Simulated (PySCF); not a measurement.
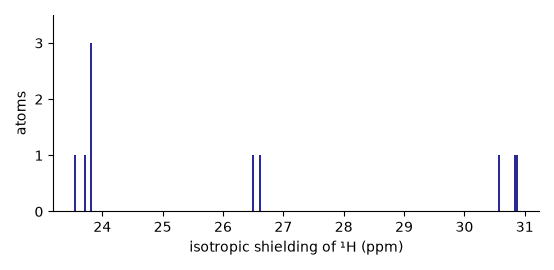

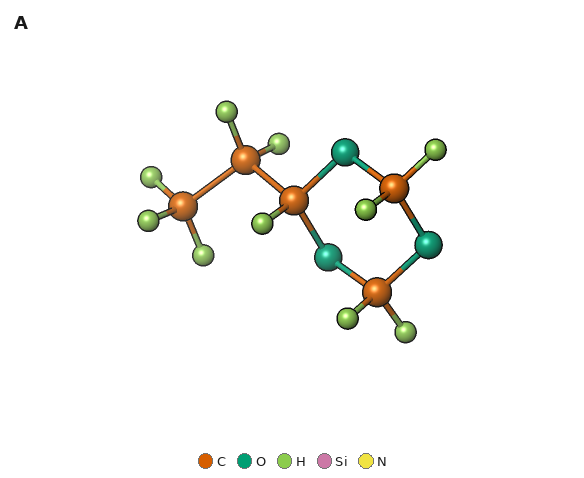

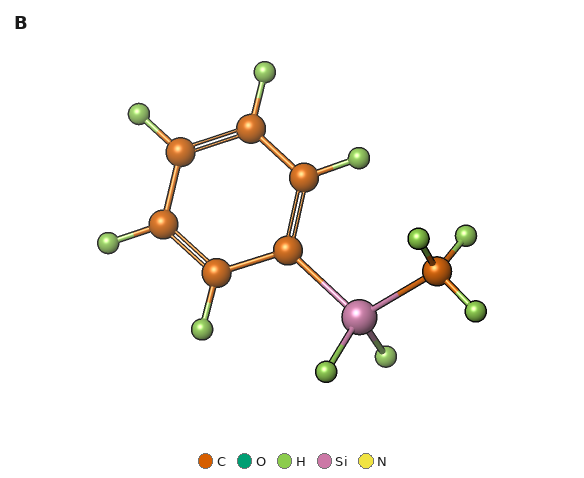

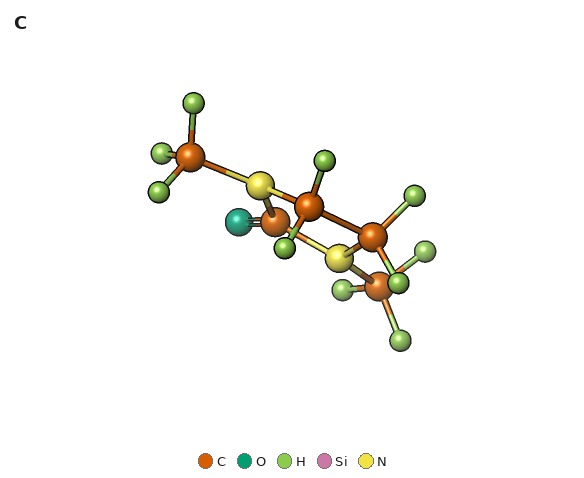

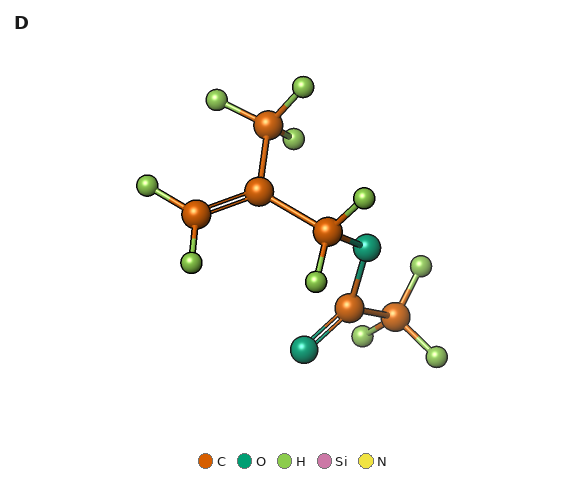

The sticks are computed shieldings of one of the molecules, for one fixed geometry (PBE0-D3(BJ)/def2-SVP) with near-equal lines merged to their mean. Low shielding means a high chemical shift. Method: GIAO PBE0/pcSseg-1 NMR shielding, non-relativistic, gas phase (PySCF 2.14.0).

**Match the spectrum to a structure.**

B, `C[SiH2]c1ccccc1`. Its 10 H atoms give lines at 23.55, 23.71, 23.81 (3 atoms), 26.50, 26.61, 30.57, 30.83, 30.87 ppm.

Time and hardware: 4 timed runs behind this (PBE0/pcSseg-1 NMR shielding; inputs of 18 atoms) took 21 to 47 s of wall time each, on one thread (processor not recorded).
